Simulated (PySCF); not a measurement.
# CAM-B3LYP/aug-pc-1 (max memory mb 1860) run of SiHSClF2 (SMILES F[Si](F)(S)Cl)

We compute a single-point energy of SiHSClF2. Input form: a Python script.

The calculation is run with PySCF 2.14.0.

### 1 The structure to begin with

The species is SiHSClF2 (6 atoms), meant as a singlet with charge 0. As SMILES, `F[Si](F)(S)Cl`. The coordinates come from a PBE0-D4/def2-TZVP relaxation. This is one conformer, not always the lowest.

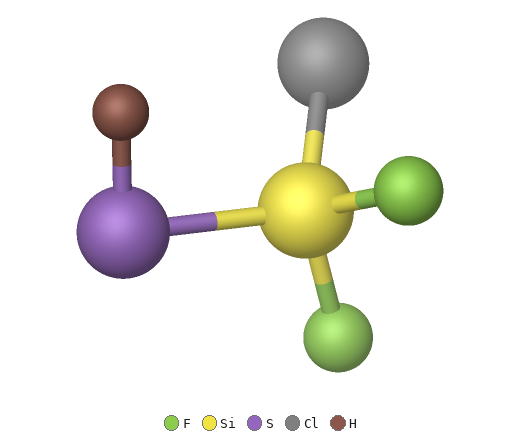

Viewed from a chosen angle; fluorine green, silicon yellow, sulfur purple, chlorine grey, hydrogen brown.

### 2 A single-point energy at CAM-B3LYP/aug-pc-1 (max memory mb 1860)

The input, calc.py:

```python
from pyscf import gto, dft

mol = gto.M(
    atom='''
F    0.963400  -0.052900   1.442800
Si   0.337800  -0.341700   0.024100
F    0.460600  -1.889100  -0.244500
S   -1.704700   0.119100  -0.051300
Cl   1.458000   0.665600  -1.322100
H   -1.473100   1.435000   0.104800
''',
    spin=0,
    verbose=3,
    basis='aug-pc-1',
    max_memory=1860,
)

calc0 = dft.RKS(mol)
calc0.xc = 'cam-b3lyp'
calc0.grids.level = 4
calc0.conv_tol = 1e-10
calc0.kernel()
if not calc0.converged:
    calc0 = calc0.newton().run(calc0.mo_coeff, calc0.mo_occ)

e_final = calc0.e_tot
print('E(%s) = %.9f' % ('CAM-B3LYP', e_final))
```

Launch:

```bash
$ OMP_NUM_THREADS=1 python calc.py
```

Log:

```text
converged SCF energy = -1348.35539254473
E(CAM-B3LYP) = -1348.355392545
```

It took 62 s on 1 thread of Arm Neoverse V1, shared host; peak memory 0.84 GiB.

### 3 Summary of results

At CAM-B3LYP/aug-pc-1 (max memory mb 1860):

```
     quantity           value
 total energy  -1348.35539 Eh
dipole moment          1.58 D
  HOMO energy        -9.77 eV
  LUMO energy        -0.09 eV
HOMO–LUMO gap         9.68 eV
```

In words: Mulliken charges run from -0.85 on S4 to +2.29 on Si2; in a basis this large or diffuse they mean little.
